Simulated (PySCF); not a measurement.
## A study: C$_{6}$F$_{6}$, SMILES `Fc1c(F)c(F)c(F)c(F)c1F`

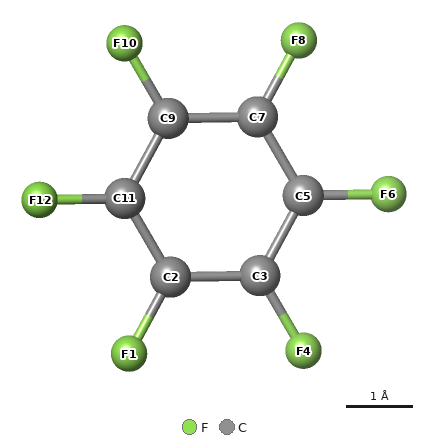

The molecule, with its atoms numbered as below. No frequency check shows the geometry to be a minimum.

Geometry (Å), atoms numbered from 1:

```
F1       1.9252    1.9252    0.0000
C2       0.9850    0.9851    0.0000
C3      -0.3605    1.3456    0.0000
F4      -0.7047    2.6298    0.0000
C5      -1.3455    0.3606    0.0000
F6      -2.6298    0.7046    0.0000
C7      -0.9850   -0.9851    0.0000
F8      -1.9252   -1.9252    0.0000
C9       0.3606   -1.3455    0.0000
F10      0.7046   -2.6298    0.0000
C11      1.3456   -0.3605    0.0000
F12      2.6298   -0.7047    0.0000
```

## 1. Bonding charge

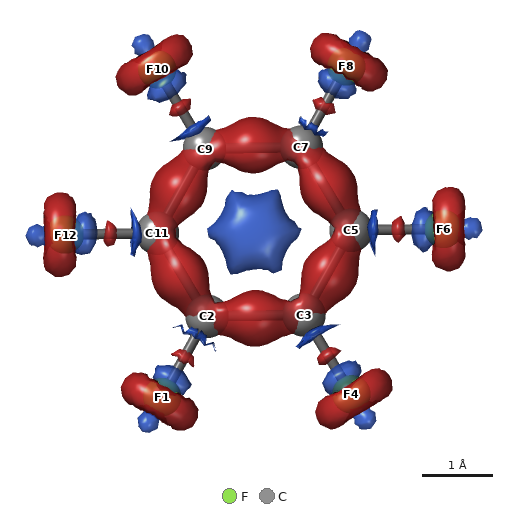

Deformation density (molecule less spherical, spin-averaged free atoms at the same positions), surfaces at ±0.15 e/Å³; red: gain, blue: loss.

Method: CAM-B3LYP/6-311G**; geometry: GFN2-xTB; program: PySCF.

> How much density has each bond gained at its critical point, relative to the free atoms?

C2–C3, C3–C5, C2–C11, C7–C9 and 2 more like them: +0.69 e/Å³ at the bond critical point (bond length 1.39 Å, Mayer order 1.3). F1–C2, C7–F8, C9–F10, C11–F12 and 2 more like them: −0.01 e/Å³ at the bond critical point (bond length 1.33 Å, Mayer order 1.1); up to 0.6 Å beside the axis the gain reaches +0.24 e/Å³. In all, 3.1 electrons gather in the regions of gain relative to the promolecule. A small or negative value marks a very polar bond, one between electron-rich atoms, whose free-atom densities already overlap strongly, a long bond to a heavier atom, or a closed-shell contact such as a hydrogen bond.

## 2. Bond critical points

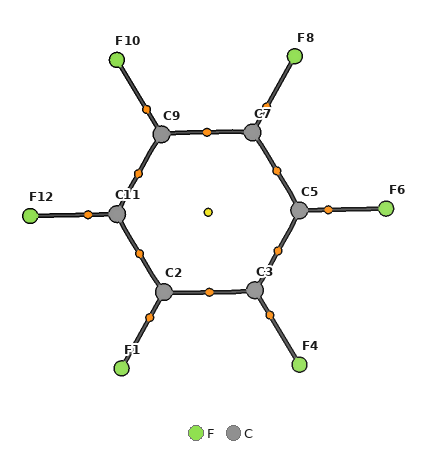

Molecular graph of the electron density (QTAIM): bond paths, bond critical points (orange), ring points (yellow, if any); weak paths are dashed.

> How many critical points of each kind are there, and does the count close?

12 nuclei, 12 bond, 1 ring and 0 cage critical points: 12 − 12 + 1 − 0 = 1, as the Poincaré–Hopf relation requires.

> Give the properties at the bond critical points.

```csv
bond,length (Å),ρ (a.u.),∇²ρ (a.u.),ε,H (a.u.)
C2–C3 (6 alike),1.393,0.316,−0.90,0.39,−0.326
F1–C2 (6 alike),1.330,0.268,+0.17,0.01,−0.360
```

> What kind of interaction is F1–C2?

Polar or intermediate (positive Laplacian, negative energy density H): ρ = 0.268, ∇²ρ = +0.17, H = −0.360 a.u.

## 3. Local ionisation energy

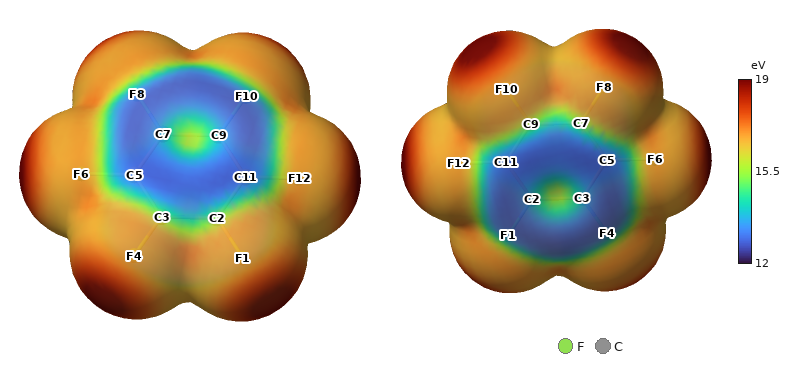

Average local ionisation energy on the surface of electron density 0.001 a.u. (back view left, front view right).

> Where are the most loosely bound electrons on this surface?

The lowest value is 12.8 eV, off the molecular plane, over C7 (2.0 Å), and at like points elsewhere. For comparison, the highest occupied orbital lies at −9.2 eV.

> What volume does the surface enclose, and what is the dipole moment?

About 141 Å³; the dipole moment is 0.0 D.

## 4. Localised orbitals

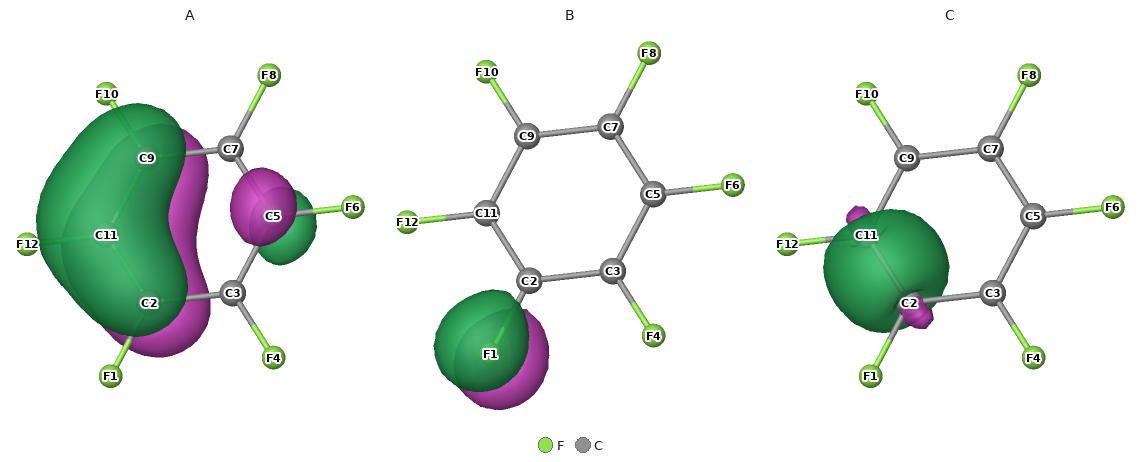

Pipek–Mezey orbitals, occupied; each surface holds about 85 % of the orbital's density. Energies are diagonal elements of the Fock matrix.

Level of theory: PBE0/cc-pVDZ (PySCF), at a geometry from GFN2-xTB.

> What does each orbital represent in a Lewis picture?

By panel:
- A: delocalised π orbital mainly over C11, C2 and C9 (C11 51 %, C2 22 %, C9 22 %; −10.6 eV)
- B: lone pair on F1 (p-type) (F1 96 %; −13.2 eV)
- C: σ bond C11–C2 (C11 50 %, C2 50 %; −19.7 eV)

Time and hardware: of two timed runs behind this (inputs of 12 atoms), the shorter took 39 s of wall time and the longer 59 s, on one thread of Arm Neoverse V1. The hosts were shared, so the times are rough.
